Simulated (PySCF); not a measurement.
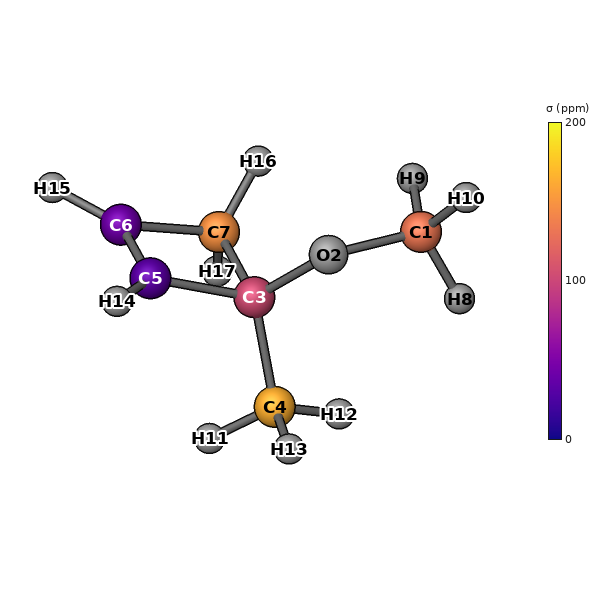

Atoms are coloured by their isotropic NMR shieldings (C only, the others grey). Geometry: an image of a reaction path computed with GFN2-xTB, not a minimum. Level of theory: GIAO PBE0/pcSseg-1 NMR shielding, non-relativistic, gas phase (PySCF 2.14.0).

Give the isotropic NMR shieldings of the C atoms atom by atom.

| atom | σ (ppm) |
| --- | --- |
| C1 | 132.4 |
| C3 | 104.1 |
| C4 | 164.4 |
| C5 | 32.9 |
| C6 | 42.7 |
| C7 | 148.3 |

The PBE0/pcSseg-1 NMR shielding run behind this (17 atoms in its input) took 16 s of wall time on one thread of Intel Xeon Platinum 8559C, with a peak memory of 0.79 GiB. The host was shared with other jobs, which can slow a run.
